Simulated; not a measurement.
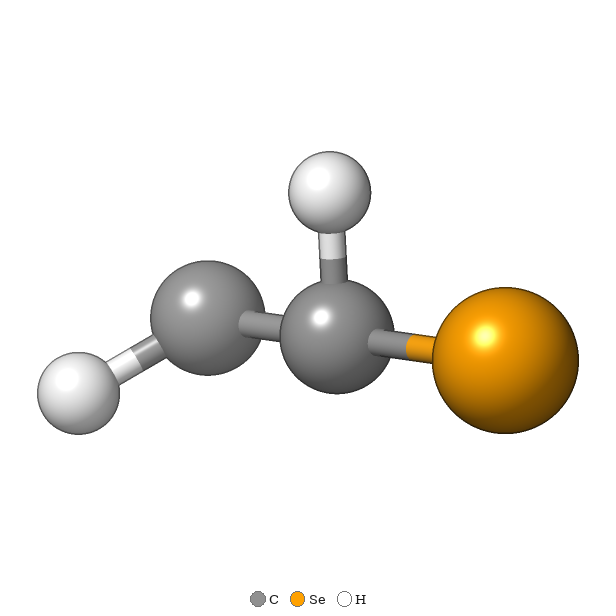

The picture shows the input geometry.

The calculation was set up as follows.

```yaml
crystal:
  periodic: [false, false, false]
  atoms:
    - {symbol: C, position_ang: [0.438202, -0.430433, -0.170062]}
    - {symbol: C, position_ang: [-0.456035, 0.448035, 0.177003]}
    - {symbol: Se, position_ang: [-1.620975, 1.592303, 0.629090]}
    - {symbol: H, position_ang: [1.296350, -0.141776, -0.767862]}
    - {symbol: H, position_ang: [-0.255786, 0.237846, 1.196474]}
basis:
  gaussian: {orbitals: def2-SVP}
hamiltonian: {xc: pbe, dispersion: d4}
relax: {f_tol: 0.03, max_steps: 250}
```

It was started with:

```sh
dft run in.yaml --threads 2 --pin off --events-out ev --progress --plain --max-ram 4352MiB
```

Result (its end):

```
mean field -67432.51467021 eV, -2478.0992067300 hartree, gradient 1.1e-5 eV, S^2 0.000000; 1 other end points of the search recorded, 0 dependent functions left out
the calculation of the forces begins
reference -67432.51469595 eV, -2478.0992076760 hartree; 24, 24 occupied and 46, 46 virtual orbitals, 778 factors
Total energy: -67432.59883471 eV, -2478.1022997183 hartree
Atom 0 at     0.403883    -0.032567     0.215181 Å, force     0.000386     0.000009     0.000234 eV/Å
Atom 1 at    -0.670804     0.734749     0.210811 Å, force     0.001226    -0.001786     0.000495 eV/Å
Atom 2 at    -2.062513     1.728105     0.204852 Å, force     0.000650    -0.000143     0.000183 eV/Å
Atom 3 at     0.971178    -0.219038    -0.712440 Å, force    -0.000535     0.000224     0.000864 eV/Å
Atom 4 at     0.760011    -0.505274     1.146239 Å, force    -0.001727     0.001695    -0.001775 eV/Å
Dipole moment:     0.141311    -0.100903     0.000538 e Å
```

The calculation behind this (5 atoms in its input) took 9 s of wall time on 2 threads of Arm Neoverse V2. The host was shared, so the time is rough. The program was a development build.
